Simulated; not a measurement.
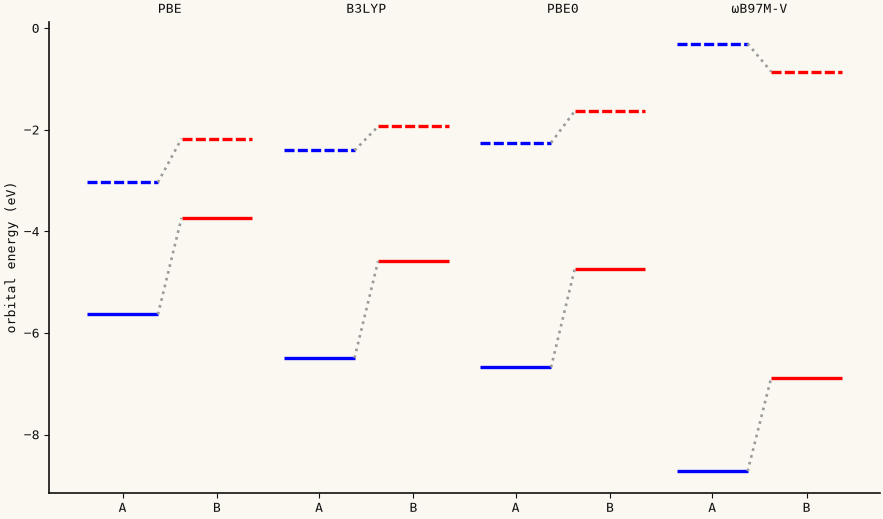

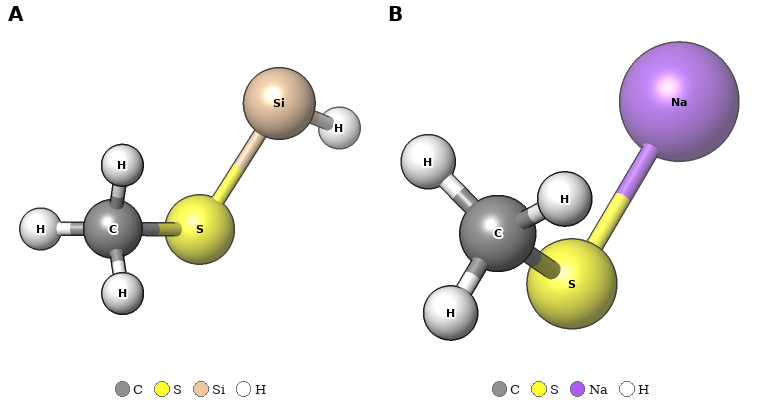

One change: A, CH₄SSi (SMILES CS[SiH]), becomes B, CH₃NaS (SMILES C[S][Na]). SiH on S is replaced by Na. HOMO (solid) and LUMO (dashed) computed in def2-TZVPP at PBE0-D4/def2-TZVP geometries, both minima by their frequencies, gas phase.

What does the change do to HOMO and LUMO?

PBE: the HOMO rises by 1.90 eV, the LUMO rises by 0.86 eV, and the separation goes from 2.60 to 1.56 eV. B3LYP: the HOMO rises by 1.90 eV, the LUMO rises by 0.47 eV, and the separation goes from 4.08 to 2.65 eV. PBE0: the HOMO rises by 1.93 eV, the LUMO rises by 0.62 eV, and the separation goes from 4.42 to 3.11 eV. ωB97M-V: the HOMO rises by 1.84 eV, the LUMO falls by 0.55 eV, and the separation goes from 8.42 to 6.02 eV.

Do the functionals agree on the effect?

Not on every direction; the HOMO shift lies between 1.84 and 1.93 eV and the LUMO shift between −0.55 and 0.86 eV, while the separations themselves differ by up to 5.8 eV between functionals.
